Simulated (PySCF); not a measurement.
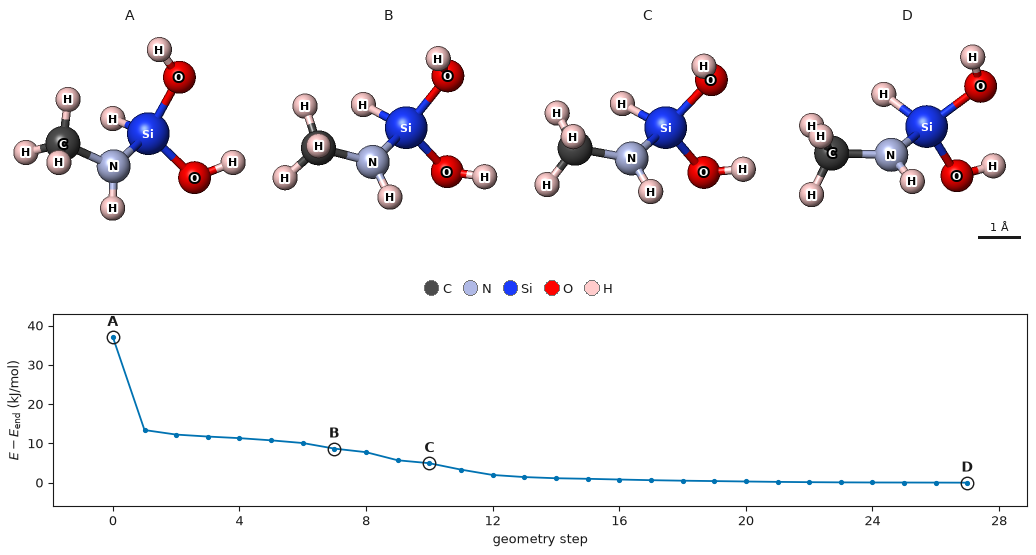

Frames of a relaxation of CH$_{7}$NO$_{2}$Si, marked on the history of the run. A ball-and-stick model, seen from a free direction.

The start comes from GFN2-xTB. Its atoms were then displaced at random by about 0.01 Å.

Computed with PBE0-D3(BJ)/def2-SVP geometry optimisation, gas phase in PySCF. 

Q: Describe the path.

A: The energy falls by 37.1 kJ/mol in 27 geometry steps. An H atom moves most after the best rigid fit: 1.48 Å. Largest moves by element: H 1.48 Å, O 0.63 Å, C 0.37 Å, N 0.34 Å, Si 0.25 Å. Among the contacts that change: O–Si 1.589 → 1.657 Å, O–Si 1.624 → 1.666 Å, C–H 1.065 → 1.101 Å, C–N 1.475 → 1.441 Å. Among the angles between lasting bonds that change: N–Si–H 114.6° → 105.2°, N–Si–O 104.5° → 111.4°, O–Si–O 108.8° → 102.6°. Among other motions, groups turn about N–Si by about 70°, C–N by about 20°. From step 0 to 7: an H atom moves most (0.81 Å), energy −28.4 kJ/mol. From step 7 to 10: an H atom moves most (0.32 Å), energy −3.71 kJ/mol. From step 10 to 27: an H atom moves most (0.48 Å), energy −4.96 kJ/mol.

```csv
step,"E − E(0), kJ/mol"
0,0.00
1,-23.67
2,-24.83
3,-25.33
4,-25.74
5,-26.29
6,-26.98
7,-28.40
8,-29.31
9,-31.37
10,-32.12
11,-33.75
12,-35.11
13,-35.65
14,-35.94
15,-36.09
16,-36.27
17,-36.44
18,-36.57
19,-36.67
20,-36.77
21,-36.87
22,-36.94
23,-36.99
24,-37.02
25,-37.04
26,-37.05
27,-37.07
```

Run time: the PBE0-D3(BJ)/def2-SVP geometry optimisation behind this (12 atoms in its input) took 99 s (wall time) on one thread of Arm Neoverse V2, with a peak memory of 0.45 GiB. The host was shared with other jobs, which can slow a run.
